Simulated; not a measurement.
# Layer-resolved density of states of Cs/Ru(0001)

The density of states of Cs/Ru(0001), projected onto the atoms of each layer (PBE, 6 × 6 k-points in the plane). Symbols along the top name the layers, the dashed line is the Fermi level. The brightest or darkest 1 % of values share one colour.

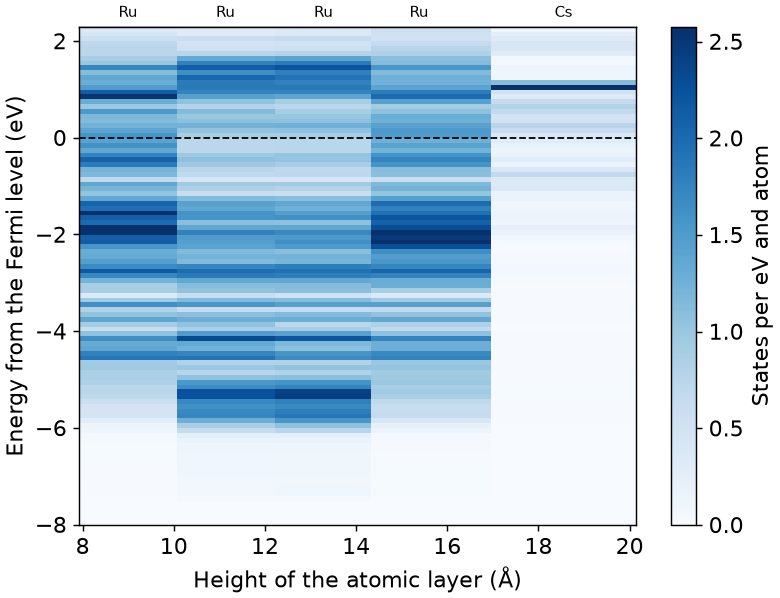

Within 1 eV of the Fermi level the Ru layer at 9.0 Å has the most states, 1.48 per eV and atom, and the Cs layer at 18.6 Å (one atom a cell, where full layers have four) the fewest, 0.44. There is one Cs atom to 25.3 Å² of surface. Cs sits on the upper face alone, in fcc hollows; whether it would rather sit elsewhere isn't told here. The lower face is bare. Only some of the empty bands were computed, so the map stops below the last of them and may lack states near its top.

Measured cost: 2.7 min on 4 threads of Arm Neoverse V1, shared host (relaxation of atoms and DOS, PBE, CsRu16, 17 atoms, k-mesh 6×6×1, cutoff 420 eV).
